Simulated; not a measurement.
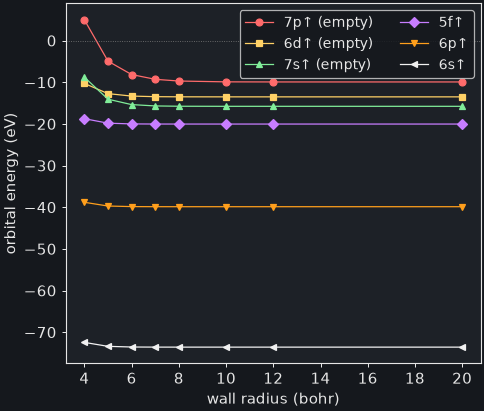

The Es²⁺ ion; electrons: [Rn] 5f11 (high spin). It is put inside a hard spherical wall of varying radius. All numbers are computed, not measured: scalar-relativistic Kohn-Sham, LDA (Slater exchange, Perdew-Wang correlation), spin-polarised, spherical densities, finite nucleus (the in-house radial solver). The plot shows the outer orbital energies (spin up).

Q: How do the levels move, and do any cross?

A: The levels rise as the wall closes in: 7p↑ goes from −9.91 eV at 20 bohr to 5.00 eV at 4 bohr and passes zero between 5 and 4 bohr. On compression 6d↑ drops below 7s↑ between 5 and 4 bohr; the level of higher l rises less. The fastest to rise is 7p↑ (by 14.9 eV), the slowest 6p↑ (by 1.06 eV): the wall presses hardest on the most extended orbitals.

Run times: 8 timed runs behind this needed 0.41 to 0.46 s of wall time each (median 0.44 s), on one thread (processor not recorded).
